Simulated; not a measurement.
**Geometry relaxation, with input and output: CH₈Cl₂OSi₂ (part 2 of 3)**

The same run, continued: CH₈Cl₂OSi₂; RKS PBE0-D4/def2-TZVP. The geometry is a transition state displaced along its imaginary mode. The reaction was set up to form Si1–O7 and Si2–H6 and to break Si1–Si2 and H6–O7 (atoms counted from 1 in the order of the input); sticks are drawn by distance alone.

Geometry of the input (Å):
```
Si -0.7185  0.1850  -0.5007
Si 1.1140  -1.3882  0.5716
Cl -1.2358  -1.3152  -1.7631
Cl -2.4592  1.4569  -0.8363
C  0.5534  1.4801  -0.8697
H  -0.8157  -0.4896  1.5620
O  -1.3295  0.0573  1.3193
H  1.8607  -1.5001  -0.6730
H  2.1220  -0.9047  1.5854
H  0.8182  -2.8354  0.9930
H  1.5101  1.0149  -1.0495
H  0.2587  2.0734  -1.7481
H  0.6428  2.1675  -0.0366
H  -2.3211  -0.0021  1.4458
```

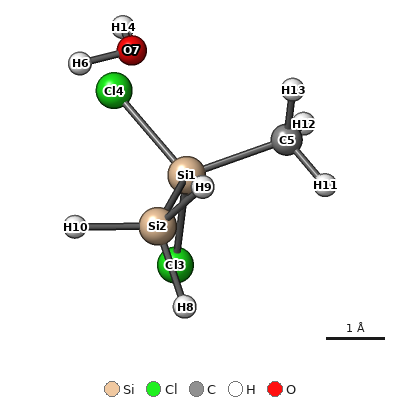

Figure 1. The geometry at step 13 of the log (ball-and-stick view, seen at a tilt; atoms are numbered from 1 in the order of the input).

## Trajectory as extended XYZ, continued
```
14
Properties=species:S:1:pos:R:3:forces:R:3 step=5 energy=-44001.77920
Si   -0.5438    0.0947   -0.3956    0.2825  -0.0130  -0.4367
Si    1.1370   -1.3990    0.4623    0.0325   0.0893  -0.1127
Cl   -1.0366   -1.2996   -1.8836   -0.0361   0.0240  -0.0574
Cl   -2.4024    1.2458   -0.6868   -0.2147   0.0302   0.0488
C     0.5538    1.5170   -0.9249    0.0401  -0.0340   0.0593
H    -1.1426   -0.8040    1.8560   -0.3326   0.9687  -0.3705
O    -1.3029    0.0580    1.3965   -0.0872  -0.8010   0.8063
H     2.0278   -1.6199   -0.7109    0.0151  -0.0391   0.0630
H     1.9768   -0.8467    1.5705   -0.0193  -0.0006   0.0201
H     0.6434   -2.7331    0.9272   -0.0538   0.0471   0.0178
H     1.5505    1.1518   -1.1885   -0.0266   0.0269   0.0085
H     0.1201    2.0615   -1.7674    0.0214  -0.0666   0.0721
H     0.6568    2.2128   -0.0843   -0.0049  -0.0234  -0.0447
H    -2.2379    0.3609    1.4294    0.3837  -0.2085  -0.0740
14
Properties=species:S:1:pos:R:3:forces:R:3 step=6 energy=-44001.83372
Si   -0.5279    0.0915   -0.4184    0.0907  -0.1309  -0.3686
Si    1.1425   -1.4129    0.4356   -0.0628   0.0435  -0.0364
Cl   -1.0584   -1.2593   -1.9351    0.0797   0.0013  -0.0504
Cl   -2.4437    1.2019   -0.6542    0.0110   0.0305   0.0571
C     0.5539    1.5308   -0.9244   -0.0309  -0.0268   0.1032
H    -1.1354   -0.7585    1.9091   -0.0326  -0.0867   0.0960
O    -1.2743    0.0567    1.4142    0.1974   0.0532   0.2453
H     2.0716   -1.6942   -0.6940   -0.0175  -0.0014   0.0450
H     1.9455   -0.8421    1.5615    0.0043   0.0167  -0.0001
H     0.6100   -2.7196    0.9387   -0.0434   0.0618  -0.0205
H     1.5619    1.1778   -1.1562   -0.0046   0.0157  -0.0046
H     0.1383    2.0574   -1.7837   -0.0317  -0.0082  -0.0055
H     0.6211    2.2379   -0.0909   -0.0012  -0.0224  -0.0249
H    -2.2052    0.3325    1.3977   -0.1584   0.0537  -0.0354
14
Properties=species:S:1:pos:R:3:forces:R:3 step=7 energy=-44001.88866
Si   -0.5046    0.0667   -0.4636    0.1084  -0.2172  -0.2089
Si    1.1294   -1.4123    0.4465   -0.0824  -0.0420  -0.0975
Cl   -0.9469   -1.1960   -2.0790    0.0223   0.0072  -0.0524
Cl   -2.4511    1.1116   -0.5893   -0.0199  -0.0264  -0.1142
C     0.5330    1.5290   -0.9357   -0.0131   0.1984   0.0276
H    -1.2023   -0.8183    1.8968   -0.0231   0.1998  -0.0504
O    -1.1897    0.0540    1.4744    0.0645  -0.0766   0.4726
H     2.0700   -1.7612   -0.6491    0.0263  -0.0364   0.0014
H     1.9238   -0.8251    1.5704   -0.0706   0.0171  -0.0263
H     0.5146   -2.6719    0.9664    0.0056  -0.0102   0.0334
H     1.5473    1.2187   -1.1970   -0.0190  -0.0105  -0.0183
H     0.0720    2.0522   -1.7747    0.0526   0.0405  -0.0126
H     0.5911    2.2208   -0.0905    0.0134   0.0198  -0.0103
H    -2.0865    0.4318    1.4244   -0.0647  -0.0637   0.0559
14
Properties=species:S:1:pos:R:3:forces:R:3 step=8 energy=-44001.98806
Si   -0.4685    0.0393   -0.5245   -0.2597  -0.0518  -0.4463
Si    1.1107   -1.4419    0.4176   -0.1401  -0.1890   0.1607
Cl   -0.8387   -1.1404   -2.2316    0.0593   0.1069   0.0358
Cl   -2.4672    0.9983   -0.5685    0.2567  -0.2862  -0.0853
C     0.5158    1.5482   -0.9448    0.0554   0.2192   0.0048
H    -1.2261   -0.8036    1.9814    0.0577   0.6460  -0.2559
O    -1.1239    0.0838    1.5820   -0.3415  -0.3298   0.5860
H     2.0898   -1.8657   -0.6219   -0.0766   0.0194   0.0290
H     1.8587   -0.8099    1.5503   -0.0709   0.0075  -0.0951
H     0.4321   -2.6527    0.9845    0.0687   0.0473  -0.0485
H     1.5389    1.2732   -1.2158   -0.0327   0.0102  -0.0141
H     0.0399    2.0724   -1.7751    0.0549   0.0321  -0.0131
H     0.5552    2.2263   -0.0881    0.0081  -0.0046   0.0052
H    -2.0168    0.4728    1.4545    0.3607  -0.2273   0.1371
14
Properties=species:S:1:pos:R:3:forces:R:3 step=9 energy=-44002.13485
Si   -0.4466    0.0220   -0.5985   -0.4296  -0.0736  -0.6502
Si    1.0747   -1.4659    0.4121   -0.2514  -0.1995   0.2704
Cl   -0.7231   -1.0861   -2.3791    0.0666   0.2130   0.1578
Cl   -2.4889    0.8592   -0.5483    0.5526  -0.4428  -0.1182
C     0.5064    1.5630   -0.9586    0.0337   0.2507  -0.0053
H    -1.2322   -0.7851    2.0405    0.1444   0.9303  -0.2919
O    -1.0621    0.1193    1.6928   -0.5486  -0.5393   0.6471
H     2.0669   -1.9271   -0.5991   -0.0997   0.0226   0.0209
H     1.8038   -0.7970    1.5363   -0.0952  -0.0150  -0.1377
H     0.3578   -2.6490    0.9985    0.1164   0.1100  -0.0936
H     1.5370    1.3180   -1.2345   -0.0760   0.0111  -0.0075
H     0.0215    2.0966   -1.7786    0.0759   0.0355  -0.0106
H     0.5265    2.2188   -0.0843    0.0086  -0.0222   0.0045
H    -1.9417    0.5131    1.5007    0.5022  -0.2810   0.2141
14
Properties=species:S:1:pos:R:3:forces:R:3 step=10 energy=-44002.33035
Si   -0.4173    0.0045   -0.6827   -0.6186  -0.0659  -0.9206
Si    1.0361   -1.4944    0.4029   -0.3748  -0.1166   0.4780
Cl   -0.6095   -1.0300   -2.5315    0.0927   0.3252   0.3974
Cl   -2.4939    0.7007   -0.5424    0.8318  -0.5135  -0.0816
C     0.5012    1.5823   -0.9771    0.0192   0.2047  -0.0338
H    -1.2378   -0.7571    2.1148    0.2993   1.0542  -0.2104
O    -1.0141    0.1622    1.8358   -1.0081  -0.6813   0.4118
H     2.0405   -1.9831   -0.5817   -0.1100   0.0099   0.0043
H     1.7412   -0.7795    1.5170   -0.1016  -0.0822  -0.2040
H     0.2832   -2.6503    1.0096    0.1787   0.1841  -0.1630
H     1.5378    1.3638   -1.2611   -0.1309   0.0265   0.0161
H     0.0105    2.1318   -1.7851    0.0897   0.0108   0.0261
H     0.5071    2.2096   -0.0813    0.0047  -0.0587  -0.0142
H    -1.8849    0.5395    1.5628    0.8280  -0.2973   0.2939
14
Properties=species:S:1:pos:R:3:forces:R:3 step=11 energy=-44002.60383
Si   -0.3872   -0.0072   -0.8047   -0.4801  -0.1721  -0.6934
Si    0.9708   -1.5162    0.4089   -0.3858   0.1931   0.3581
Cl   -0.4944   -0.9775   -2.6818    0.0974   0.3208   0.4136
Cl   -2.4608    0.5144   -0.5585    0.7575  -0.3586  -0.0596
C     0.5005    1.6103   -1.0095   -0.0272   0.0800  -0.0341
H    -1.2308   -0.7129    2.2436    0.3135   0.5323  -0.0121
O    -0.9778    0.1906    1.9790   -1.0902  -0.3365   0.1504
H     1.9720   -2.0087   -0.5674    0.0118  -0.0810  -0.0463
H     1.6763   -0.7675    1.4996   -0.1139  -0.1370  -0.1977
H     0.2186   -2.6679    1.0133    0.1066   0.2017  -0.1455
H     1.5432    1.4148   -1.2901   -0.1338   0.0492   0.0302
H     0.0189    2.1909   -1.8035    0.0874  -0.0238   0.0836
H     0.4865    2.1917   -0.0804   -0.0071  -0.1160  -0.0997
H    -1.8358    0.5453    1.6516    0.8639  -0.1521   0.2525
14
Properties=species:S:1:pos:R:3:forces:R:3 step=12 energy=-44002.80165
Si   -0.3649   -0.0272   -0.9373    0.1188  -0.0624  -0.1227
Si    0.9129   -1.5074    0.4108   -0.3005   0.3538   0.1119
Cl   -0.3960   -0.9253   -2.8153    0.0659   0.1460   0.1761
Cl   -2.3908    0.3597   -0.5823    0.1852  -0.1503   0.0182
C     0.4960    1.6211   -1.0473   -0.0798   0.0390  -0.0284
H    -1.2411   -0.6938    2.3673    0.2336   0.1831   0.1506
O    -0.9724    0.2146    2.1723   -1.0117  -0.1049  -0.2940
H     1.9092   -2.0221   -0.5488    0.1566  -0.1624  -0.1182
H     1.6342   -0.7586    1.4842   -0.1291  -0.0927  -0.1462
H     0.1592   -2.6531    0.9978   -0.0247   0.1161  -0.0462
H     1.5450    1.4512   -1.3191   -0.1060   0.0630   0.0352
H     0.0266    2.2404   -1.8224    0.0957  -0.0652   0.1560
H     0.4598    2.1482   -0.0818   -0.0131  -0.1735  -0.2437
H    -1.7777    0.5523    1.7221    0.8091  -0.0895   0.3515
14
Properties=species:S:1:pos:R:3:forces:R:3 step=13 energy=-44002.87706
Si   -0.3306   -0.0272   -1.0062    0.1593  -0.1464   0.0251
Si    0.8792   -1.4889    0.3787   -0.0819   0.1525   0.1486
Cl   -0.3060   -0.8814   -2.8851   -0.0074   0.0312  -0.0407
Cl   -2.3433    0.2398   -0.5724   -0.0229  -0.0061  -0.0458
C     0.4965    1.6276   -1.0837   -0.0674   0.2601   0.0695
H    -1.3012   -0.6795    2.5533    0.3481   0.6062  -0.1147
O    -0.9542    0.1804    2.2489   -1.1386  -0.3259  -0.1869
H     1.8922   -2.0656   -0.5364    0.1042  -0.1098  -0.0601
H     1.5852   -0.7386    1.4534   -0.0421  -0.0504  -0.0967
H     0.0868   -2.6011    0.9689   -0.0626   0.0629  -0.0357
H     1.5521    1.4888   -1.3457   -0.1067   0.0248   0.0294
H     0.0279    2.2690   -1.8406    0.0763  -0.0794   0.1437
H     0.4406    2.1204   -0.1002    0.0179  -0.1202  -0.2663
H    -1.7251    0.5564    1.7669    0.8239  -0.2995   0.4306
14
Properties=species:S:1:pos:R:3:forces:R:3 step=14 energy=-44002.92329
Si   -0.2826   -0.0390   -1.0721   -0.0223   0.1596  -0.1399
Si    0.8705   -1.4970    0.3587   -0.0798  -0.0003   0.0641
Cl   -0.2071   -0.8402   -2.9724    0.0655  -0.0302  -0.0108
Cl   -2.3162    0.1802   -0.7028    0.0852  -0.0454   0.1678
C     0.4811    1.6523   -1.1160    0.0178   0.0800   0.0967
H    -1.2675   -0.6625    2.7495    0.1123   0.2898  -0.0887
O    -0.9546    0.1764    2.3844   -0.3738  -0.1826  -0.1198
H     1.8852   -2.1745   -0.4941   -0.0080  -0.0223  -0.0037
H     1.5701   -0.7425    1.4288   -0.0154  -0.0229  -0.0448
H    -0.0324   -2.5257    0.9394    0.0073   0.0204   0.0014
H     1.5374    1.5493   -1.3857   -0.0357   0.0397   0.0184
H    -0.0044    2.3000   -1.8524    0.0074  -0.0829   0.0695
H     0.4215    2.1213   -0.1249    0.0013  -0.0826  -0.1620
H    -1.7010    0.5020    1.8595    0.2384  -0.1204   0.1518
14
Properties=species:S:1:pos:R:3:forces:R:3 step=15 energy=-44002.91634 accepted=F
Si   -0.2393   -0.0384   -1.1355    0.1906   0.1970   0.2688
Si    0.8339   -1.5105    0.3605   -0.0118   0.0116  -0.2373
Cl   -0.1054   -0.8067   -3.0402   -0.0273  -0.0176  -0.0301
Cl   -2.2531    0.0924   -0.6730   -0.1363   0.0158  -0.0741
C     0.4756    1.6850   -1.1374    0.0129  -0.0449   0.1097
H    -1.2008   -0.5894    2.9187    0.3680   0.9834  -0.7638
O    -0.9290    0.1543    2.3287   -0.7778  -0.8108   0.5691
H     1.8363   -2.2572   -0.4587   -0.0430   0.0016   0.0754
H     1.5483   -0.7523    1.4119    0.0297  -0.0156   0.0314
H    -0.1295   -2.4855    0.9373    0.0312   0.0435   0.0000
H     1.5300    1.6189   -1.4269   -0.0460   0.0375   0.0316
H    -0.0338    2.3461   -1.8458   -0.0067  -0.1096   0.0763
H     0.4195    2.1190   -0.1281   -0.0127  -0.1188  -0.2293
H    -1.7526    0.4245    1.8883    0.4292  -0.1729   0.1722
14
Properties=species:S:1:pos:R:3:forces:R:3 step=16 energy=-44002.94674
Si   -0.2612   -0.0281   -1.0851    0.0704   0.0140  -0.0040
Si    0.8539   -1.4985    0.3617   -0.0173  -0.0236   0.0071
Cl   -0.1583   -0.8280   -2.9845    0.0094   0.0190   0.0017
Cl   -2.2876    0.1396   -0.6695   -0.0161   0.0068   0.0300
C     0.4771    1.6732   -1.1105   -0.0137  -0.0166   0.0262
H    -1.2480   -0.6272    2.7957    0.0536   0.1154  -0.0417
O    -0.9439    0.1600    2.3322   -0.0949  -0.0713   0.0036
H     1.8197   -2.2473   -0.4903   -0.0075  -0.0204   0.0107
H     1.6168   -0.7493    1.3892   -0.0085  -0.0052  -0.0053
H    -0.0775   -2.4717    0.9892    0.0024   0.0192  -0.0059
H     1.5372    1.5973   -1.3694   -0.0251   0.0253  -0.0068
H    -0.0222    2.3067   -1.8466    0.0074   0.0032   0.0201
H     0.3953    2.1304   -0.1198   -0.0109  -0.0192  -0.0518
H    -1.7013    0.4430    1.8077    0.0507  -0.0462   0.0162
14
Properties=species:S:1:pos:R:3:forces:R:3 step=17 energy=-44002.95421
Si   -0.2421   -0.0237   -1.0869    0.0584   0.0134   0.0029
Si    0.8443   -1.5124    0.3640    0.0041  -0.0487   0.0058
Cl   -0.1258   -0.8091   -2.9904   -0.0021   0.0133  -0.0127
Cl   -2.2705    0.1249   -0.6649   -0.0429   0.0029  -0.0144
C     0.4687    1.6896   -1.1049    0.0159  -0.0745   0.0166
H    -1.1961   -0.5743    2.8504    0.1067   0.3662  -0.2681
O    -0.9330    0.1702    2.2887   -0.1754  -0.2754   0.1829
H     1.7878   -2.3101   -0.4736   -0.0384   0.0227   0.0270
H     1.6288   -0.7662    1.3774    0.0027  -0.0170   0.0017
H    -0.1166   -2.4471    1.0079    0.0222   0.0332  -0.0213
H     1.5289    1.6373   -1.3678   -0.0202   0.0209  -0.0093
H    -0.0465    2.3169   -1.8341   -0.0068   0.0124  -0.0046
H     0.3799    2.1375   -0.1129   -0.0131   0.0107   0.0110
H    -1.7077    0.3663    1.7470    0.0890  -0.0801   0.0825
14
Properties=species:S:1:pos:R:3:forces:R:3 step=18 energy=-44002.95425
Si   -0.2307   -0.0263   -1.0985    0.0109   0.0500   0.0292
Si    0.8343   -1.5198    0.3625    0.0069  -0.0849  -0.0174
Cl   -0.1061   -0.8000   -3.0069    0.0120   0.0226   0.0173
Cl   -2.2640    0.1166   -0.6876   -0.0407  -0.0156  -0.0180
C     0.4651    1.6926   -1.0938    0.0361  -0.0647  -0.0159
H    -1.1205   -0.4804    2.9245    0.1075   0.5802  -0.5837
O    -0.9324    0.2030    2.2530   -0.4832  -0.4733   0.2476
H     1.7680   -2.3288   -0.4759   -0.0335   0.0192   0.0416
H     1.6267   -0.7900    1.3815    0.0021  -0.0035  -0.0056
H    -0.1417   -2.4423    1.0018    0.0269   0.0358  -0.0253
H     1.5258    1.6583   -1.3574   -0.0182   0.0155  -0.0055
H    -0.0572    2.3241   -1.8141   -0.0096   0.0120  -0.0135
H     0.3692    2.1272   -0.0967   -0.0164  -0.0019   0.0248
H    -1.7365    0.2659    1.7079    0.3992  -0.0914   0.3241
14
Properties=species:S:1:pos:R:3:forces:R:3 step=19 energy=-44002.96381
Si   -0.2322   -0.0245   -1.0978    0.0156   0.0529   0.0031
Si    0.8345   -1.5288    0.3517   -0.0453  -0.0854   0.0059
Cl   -0.0993   -0.7898   -3.0090    0.0190   0.0153  -0.0141
Cl   -2.2701    0.1138   -0.7054   -0.0122  -0.0241  -0.0096
C     0.4653    1.6942   -1.0850    0.0234  -0.0586   0.0044
H    -1.0720   -0.3715    2.9753    0.0960   0.3396  -0.4504
O    -0.9359    0.2003    2.2022   -0.1672  -0.3188   0.3968
H     1.7741   -2.3457   -0.4727   -0.0480   0.0410   0.0248
H     1.6199   -0.7975    1.3743    0.0140  -0.0077   0.0102
H    -0.1538   -2.4442    0.9832    0.0483   0.0301  -0.0191
H     1.5270    1.6601   -1.3442   -0.0129   0.0079  -0.0068
H    -0.0523    2.3306   -1.8046   -0.0144   0.0039  -0.0123
H     0.3657    2.1242   -0.0862   -0.0181  -0.0028   0.0208
H    -1.7707    0.1788    1.7183    0.1018   0.0067   0.0466
14
Properties=species:S:1:pos:R:3:forces:R:3 step=20 energy=-44002.97396
Si   -0.2194   -0.0460   -1.1115    0.0253   0.0568  -0.0200
Si    0.8326   -1.5657    0.3356    0.0055   0.0051  -0.0287
Cl   -0.0358   -0.7572   -3.0403    0.0126  -0.0053   0.0126
Cl   -2.2627    0.0392   -0.7441   -0.0340  -0.0183   0.0061
C     0.4420    1.6854   -1.0538   -0.0007  -0.0436   0.0339
H    -1.0359   -0.2803    2.9654    0.0016   0.0064  -0.0025
O    -0.9310    0.2935    2.2029    0.0296   0.0058  -0.0412
H     1.7522   -2.3897   -0.4981   -0.0104  -0.0063   0.0215
H     1.6329   -0.8438    1.3547    0.0085  -0.0033  -0.0006
H    -0.1557   -2.4637    0.9843   -0.0127   0.0051  -0.0033
H     1.5024    1.6902   -1.3181   -0.0045  -0.0130   0.0125
H    -0.0940    2.3313   -1.7518   -0.0208  -0.0118   0.0063
H     0.3306    2.0754   -0.0394    0.0008   0.0256   0.0025
H    -1.7580    0.2313    1.7142   -0.0008  -0.0032   0.0008
14
Properties=species:S:1:pos:R:3:forces:R:3 step=21 energy=-44002.98548
Si   -0.2186   -0.0723   -1.1132    0.0943   0.0228  -0.0149
Si    0.8236   -1.6108    0.3231    0.0088   0.0767  -0.0234
Cl    0.0470   -0.7289   -3.0566   -0.0225   0.0402   0.0758
Cl   -2.2726   -0.0693   -0.7870    0.0006   0.0011  -0.0269
C     0.3932    1.6750   -0.9798   -0.0497  -0.0081   0.0429
H    -0.9293   -0.1471    2.8812   -0.0289  -0.1636   0.2448
O    -0.8598    0.3887    2.0945    0.0037   0.1864  -0.3141
H     1.7189   -2.4645   -0.5022    0.0081  -0.0353  -0.0022
H     1.6446   -0.9028    1.3374    0.0076  -0.0078  -0.0161
H    -0.1833   -2.4724    0.9883   -0.0360  -0.0250   0.0179
H     1.4565    1.7269   -1.2326   -0.0502  -0.0377   0.0429
H    -0.1556    2.3307   -1.6603   -0.0066  -0.0243   0.0260
H     0.2516    2.0185    0.0505    0.0330  -0.0065  -0.0897
H    -1.7159    0.3285    1.6566    0.0376  -0.0189   0.0369
```

Timing: the PBE0-D4/def2-TZVP run behind this (14 atoms in its input) took 60 s on one NVIDIA H100 GPU, with 4 threads of AMD EPYC 7R13. The command was `dft run in.yaml --threads 4 --pin off --events-out ev --progress --plain --max-ram 66560MiB --backend cuda --devices 0, --max-vram 37GiB`. The host and GPU were shared with other jobs. The program was a development build.
